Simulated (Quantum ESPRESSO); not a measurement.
# Electron bands of SnTe

A single layer of SnTe with a rectangular cell, 3.2 Å from its lowest to its highest nuclei, a = 4.593 Å and b = 4.545 Å in the plane. These bands were taken from a PBE calculation by Quantum ESPRESSO (a plane-wave cutoff of 1197 eV). Dots are the computed points. Zero is the top of the valence band.

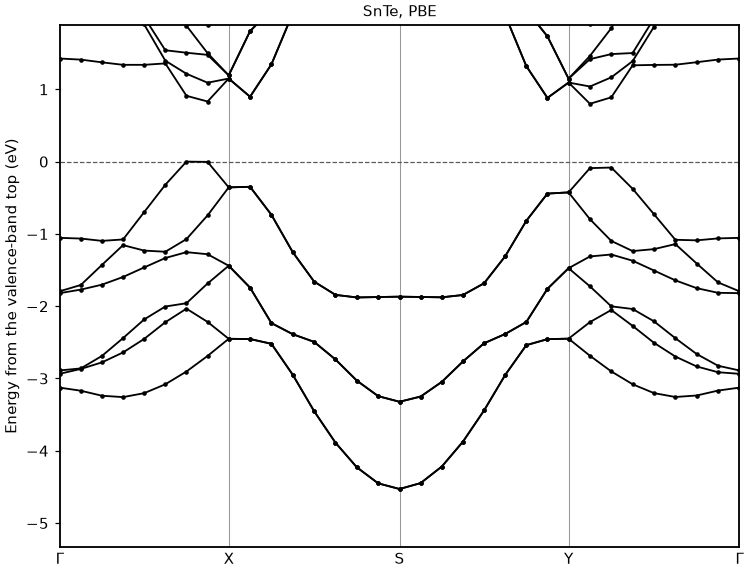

Along this path the valence-band top lies between X and Γ (about 25 % of the way from X) and the conduction-band bottom between Y and Γ (about 12 % of the way from Y). That makes an indirect gap of 0.80 eV. Vertical transitions start at 0.84 eV, between X and Γ (about 13 % of the way from X). The top valence bands (6 of them) reach down to −4.5 eV. Spin–orbit coupling is left out.

| point | highest filled (eV) | lowest empty (eV) | difference (eV) |
| --- | --- | --- | --- |
| Γ | −1.05 | 1.43 | 2.48 |
| X | −0.36 | 1.15 | 1.51 |
| S | −1.87 | 2.65 | 4.52 |
| Y | −0.43 | 1.09 | 1.52 |

Some of these levels lie outside the frame of the plot.

Wall times in the study that this comes from, which may hold more runs than are used here (Quantum ESPRESSO's pw.x, PBE, SnTe, 4 atoms, cutoff 88 Ry), all on 8 MPI ranks of AMD EPYC 7R43 (Zen 3), shared host:

| run | k-mesh | wall time |
| --- | --- | --- |
| SCF | 8×8×1 | 1.7 min |
| bands at fixed density | – | 23 s |

Each time is that of one step. Some steps read the files of earlier runs, which need not all be listed here.

[This study's Quantum ESPRESSO runs used version 7.5.]
